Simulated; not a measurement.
# AlP (singlet): inputs that go wrong at distance Al1–P2 = 1.681 Å

1 input is run for AlP (singlet) as typed; the log has to tell whether the result can be used and what must change.

Program: an electronic-structure code, Gaussian basis. Level of theory: the settings change from run to run. These are calculated values, not measurements.

22 further runs of the same task are left out: 16 that didn't finish, 6 set aside as unsound or not needed.

## 1. The geometry

The geometry derives from a PBE0/def2-TZVP stationary point (not a proven minimum). One bond is set to the value named and the two fragments are kept rigid.

2 atoms, charge 0, spin multiplicity 1.

Atoms are counted from 1 here; the program's logs count them from 0.

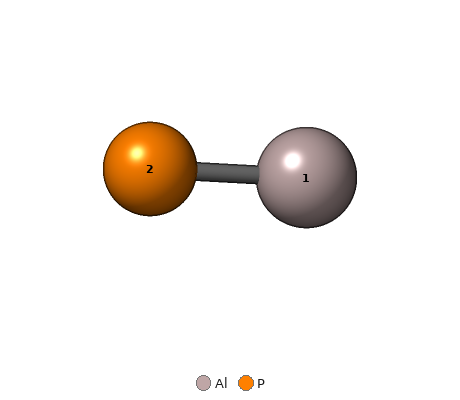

The structure; aluminium light grey, phosphorus orange; atoms are numbered from 1 in the order of the file.

## 2. Try 1

The input, in.yaml:

```yaml
crystal:
  periodic: [false, false, false]
  atoms:
    - {symbol: Al, position_ang: [0.000000, 0.000000, 0.000000]}
    - {symbol: P, position_ang: [0.000000, 0.000000, 1.681000]}
basis:
  gaussian: {orbitals: 6-31G}
correlation: {method: fic_mrcisd_q, electrons: valence, active_space: {window: {electrons: 2, orbitals: 2}}}
magnetization: {spin_polarized: true, initial_magnetization: 0}
```

Started as:

```bash
dft run in.yaml --threads 1 --pin off --events-out ev --progress --plain --max-ram 2393MiB
```

The log of the run:

```text
Error: invalid value for `correlation.active_space`: it starts from restricted Hartree–Fock orbitals; set hamiltonian.xc: hf without magnetization.spin_polarized
```

It took 0.03 s on 1 thread of Arm Neoverse V2, shared host.

**Diagnosis.** The run was refused. An active space is asked on unrestricted orbitals. Cure: drop spin_polarized: true.

## 3. How the runs ended

```tsv
try	level	ended	cause	time
1	MRCISD+Q(2,2)/6-31G	refused	an active space is asked on unrestricted orbitals	0.03 s
```

1 refused.
